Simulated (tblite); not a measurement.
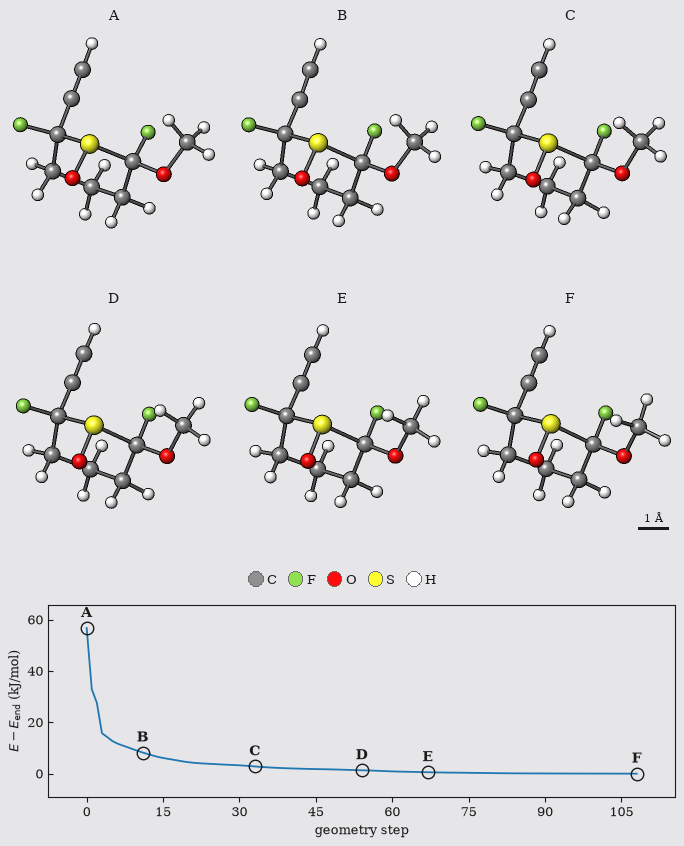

Frames of a relaxation of C8H10F2O2S, marked on the history of the run. A ball-and-stick model, seen at a tilt.

Method: GFN2-xTB geometry optimisation, gas phase in tblite. 

Q: What happens along the run?

A: The energy falls by 56.7 kJ/mol in 108 geometry steps. The atom that moves furthest after the best rigid fit is an H atom (0.76 Å). By element the largest moves are H 0.76 Å, O 0.32 Å, C 0.24 Å, F 0.24 Å, S 0.21 Å. Some distances before and after: C–S 1.801 → 1.896 Å, C–S 1.822 → 1.896 Å, C–O 1.425 → 1.361 Å, C–C 1.489 → 1.436 Å. Bond angles that change, for instance: F–C–S 108.9° → 101.8°, C–S–O 109.5° → 102.4°, F–C–S 111.8° → 106.2°. Among other motions, torsion angles change about C–O by about 25°. From step 0 to 11: an O atom moves most (0.15 Å), energy −48.5 kJ/mol. From step 11 to 33: an H atom moves most (0.19 Å), energy −5.42 kJ/mol. From step 33 to 54: an H atom moves most (0.22 Å), energy −1.50 kJ/mol. From step 54 to 67: an H atom moves most (0.21 Å), energy −0.76 kJ/mol. From step 67 to 108: an H atom moves most (0.21 Å), energy −0.56 kJ/mol.

```json
{"step": "0", "E − E(0), kJ/mol": "0.00"}
{"step": "1", "E − E(0), kJ/mol": "-23.78"}
{"step": "2", "E − E(0), kJ/mol": "-29.14"}
{"step": "3", "E − E(0), kJ/mol": "-40.96"}
{"step": "4", "E − E(0), kJ/mol": "-42.41"}
{"step": "5", "E − E(0), kJ/mol": "-43.94"}
{"step": "6", "E − E(0), kJ/mol": "-44.97"}
{"step": "7", "E − E(0), kJ/mol": "-45.70"}
{"step": "8", "E − E(0), kJ/mol": "-46.40"}
{"step": "9", "E − E(0), kJ/mol": "-47.13"}
{"step": "10", "E − E(0), kJ/mol": "-47.84"}
{"step": "15", "E − E(0), kJ/mol": "-50.61"}
{"step": "20", "E − E(0), kJ/mol": "-52.26"}
{"step": "25", "E − E(0), kJ/mol": "-52.98"}
{"step": "31", "E − E(0), kJ/mol": "-53.60"}
{"step": "36", "E − E(0), kJ/mol": "-54.31"}
{"step": "41", "E − E(0), kJ/mol": "-54.72"}
{"step": "46", "E − E(0), kJ/mol": "-54.97"}
{"step": "51", "E − E(0), kJ/mol": "-55.22"}
{"step": "56", "E − E(0), kJ/mol": "-55.51"}
{"step": "62", "E − E(0), kJ/mol": "-55.94"}
{"step": "67", "E − E(0), kJ/mol": "-56.16"}
{"step": "72", "E − E(0), kJ/mol": "-56.32"}
{"step": "77", "E − E(0), kJ/mol": "-56.43"}
{"step": "82", "E − E(0), kJ/mol": "-56.56"}
{"step": "87", "E − E(0), kJ/mol": "-56.61"}
{"step": "93", "E − E(0), kJ/mol": "-56.66"}
{"step": "98", "E − E(0), kJ/mol": "-56.68"}
{"step": "103", "E − E(0), kJ/mol": "-56.70"}
{"step": "108", "E − E(0), kJ/mol": "-56.72"}
```

Run time: the GFN2-xTB geometry optimisation behind this (23 atoms in its input) took 1.4 s on 2 threads of Intel Xeon Platinum 8488C, with a peak memory of 0.18 GiB. The host was shared with other jobs.
